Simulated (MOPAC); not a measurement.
**SeO2 (selenium dioxide) at PM7**

What is the vertical ionisation energy of SeO2 (selenium dioxide) at PM7? 

Program for the calculation: MOPAC 23.2.5.

7 further runs of the same task are left out: 7 set aside as unsound or not needed.

## Step 1: The molecule

The species is SeO2 (3 atoms), meant as a singlet with charge 0. As SMILES, `O=[Se]=O`. Geometry: optimised at PM7.

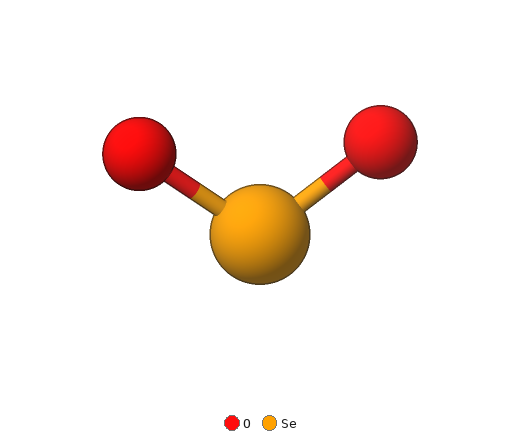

The structure, seen from a chosen angle (oxygen red, selenium orange).

## Step 2: Vibrational wavenumbers at PM7

input.mop reads:

```
PM7 FORCE THERMO CHARGE=0 AUX(PRECISION=9) THREADS=1
frequencies of O2Se

O      0.470338 1    -1.232296 1     0.104192 1
Se    -0.556004 1    -0.070277 1    -0.299846 1
O      0.100225 1     1.309999 1     0.181129 1
```

Command:

```
$ mopac input.mop
```

input.out, shortened:

```text
MOPAC v23.2.5
PM7 CALCULATION RESULTS
[...]
           Empirical Formula: O2 Se  =     3 atoms
      MOLECULAR POINT GROUP   :   C2v
[...]
 DIPOLE           X         Y         Z       TOTAL
 POINT-CHG.     4.007    -5.382     0.000     6.710
 HYBRID        -0.741     0.996    -0.000     1.241
 SUM            3.266    -4.387    -0.000     5.469
          GRADIENT NORM =   0.08524
[...]
          ZERO POINT ENERGY       2.902 KCAL/MOL
[...]
 FREQUENCY           301.58         O 1 -- Se2         +50.0% ( 63.7%)      3.0%
[...]
 FREQUENCY           854.59         O 1 -- Se2         +50.0% ( 70.3%)     92.8%
[...]
 FREQUENCY           874.13         Se2 -- O 3         +50.0% ( 72.9%)     93.1%
[...]
   TEMP. (K)   PARTITION FUNCTION   H.O.F.    ENTHALPY  HEAT CAPACITY ENTROPY
                                   KCAL/MOL   CAL/MOLE    CAL/K/MOL  CAL/K/MOL
 298.00  VIB.     0.1345D+01                   339.5328     2.7704     1.7287
         ROT.     0.1087D+05                   888.2803     2.9808    21.4503
         INT.     0.1463D+05                  1227.8131     5.7512    23.1790
         TRA.     0.1130D+28                  1480.4672     4.9680    40.0257
         TOT.                      -35.419    2708.2803    10.7193    63.2047
 200.00  VIB.     0.1133D+01                   121.0877     1.6696     0.8544
         ROT.     0.5979D+04                   596.1613     2.9808    20.2616
[...]
           FORCE CONSTANT IN CARTESIAN COORDINATES (Millidynes/A)
    ATOM   CHEMICAL       X               Y               Z
   NUMBER   SYMBOL  FORCE CONSTANT  FORCE CONSTANT  FORCE CONSTANT
      1       O        5.907212        0.354228        0.000563
      2      Se        6.370042        5.578418        0.003543
      3       O        0.907705        5.353736        0.000563
[...]
 * JOB ENDED NORMALLY *
[...]
```

Run time: 0.06 s. Hardware: 1 thread of Arm Neoverse N1, shared host.

## Step 3: The doublet cation: a single-point energy at PM7

o2se.mop reads:

```
PM7 DOUBLET 1SCF DISP CHARGE=1 AUX(PRECISION=9) THREADS=1
energy of O2Se

O      0.470338 1    -1.232296 1     0.104192 1
Se    -0.556004 1    -0.070277 1    -0.299846 1
O      0.100225 1     1.309999 1     0.181129 1
```

Command:

```
$ mopac o2se.mop
```

o2se.out, shortened:

```text
MOPAC v23.2.5
PM7 CALCULATION RESULTS
[...]
           Empirical Formula: O2 Se  =     3 atoms
      MOLECULAR POINT GROUP   :   C2v
[...]
     SCF FIELD WAS ACHIEVED
[...]
                              SUM =        161.71337 KCAL/MOL = FINAL HEAT OF FORMATION
          TOTAL ENERGY            =       -739.15882 EV
          ELECTRONIC ENERGY       =      -1349.13144 EV
          CORE-CORE REPULSION     =        609.97262 EV
          COSMO AREA              =         80.00 SQUARE ANGSTROMS
          COSMO VOLUME            =         63.05 CUBIC ANGSTROMS
          IONIZATION POTENTIAL    =         15.543303 EV
          ALPHA SOMO LUMO (EV)    =        -16.353 -7.311
          BETA  SOMO LUMO (EV)    =        -15.543 -8.068
          NO. OF ALPHA ELECTRONS  =          9
          NO. OF BETA  ELECTRONS  =          8
          MOLECULAR WEIGHT        =        110.9588         POINT GROUP:  C2v
[...]
                             CARTESIAN COORDINATES
   1    O        0.470338000    -1.232296000     0.104192000
   2   Se       -0.556004000    -0.070277000    -0.299846000
   3    O        0.100225000     1.309999000     0.181129000
           Empirical Formula: O2 Se  =     3 atoms
      MOLECULAR POINT GROUP   :   C2v
[...]
              NET ATOMIC CHARGES AND DIPOLE CONTRIBUTIONS
  ATOM NO.   TYPE          CHARGE      No. of ELECS.   s-Pop       p-Pop
    1          O          -0.450393        6.4504     1.91621     4.53418
    2         Se           1.900691        4.0993     1.86836     2.23095
    3          O          -0.450298        6.4503     1.91623     4.53407
 DIPOLE           X         Y         Z       TOTAL
 POINT-CHG.    -4.805    -0.623    -2.527     5.465
 HYBRID         0.861     0.112     0.453     0.980
 SUM           -3.944    -0.511    -2.074     4.485
[...]
                    (S**2)  =    0.797196
[...]
 * JOB ENDED NORMALLY *
[...]
```

It took 0.04 s on 1 thread of Arm Neoverse N1, shared host.

## Step 4: Outcome

Level: PM7.

| quantity | value |
| --- | --- |
| run 2, PM7: heat of formation | -35.4 kcal/mol |
| run 2, PM7: lowest harmonic wavenumber | 302 cm⁻¹ |
| run 2, PM7: highest harmonic wavenumber | 874 cm⁻¹ |
| run 2, PM7: zero-point energy | 12.1 kJ/mol |
| doublet cation: total energy | -27.16359 Eh |
| doublet cation: HOMO energy (over α and β) | -15.54 eV |
| doublet cation: LUMO energy (over α and β) | -8.07 eV |
| doublet cation: dispersion energy | -0.05 kJ/mol |
| doublet cation: heat of formation | 161.7 kcal/mol |
| doublet cation: ⟨S²⟩ | 0.797 |
| vertical ionisation energy (to the doublet cation) | 8.548 eV |

In words: Removing an electron at fixed nuclei costs 8.55 eV (197 kcal/mol). All 3 modes (run 2, PM7) are real, so the shape is a minimum at this level.
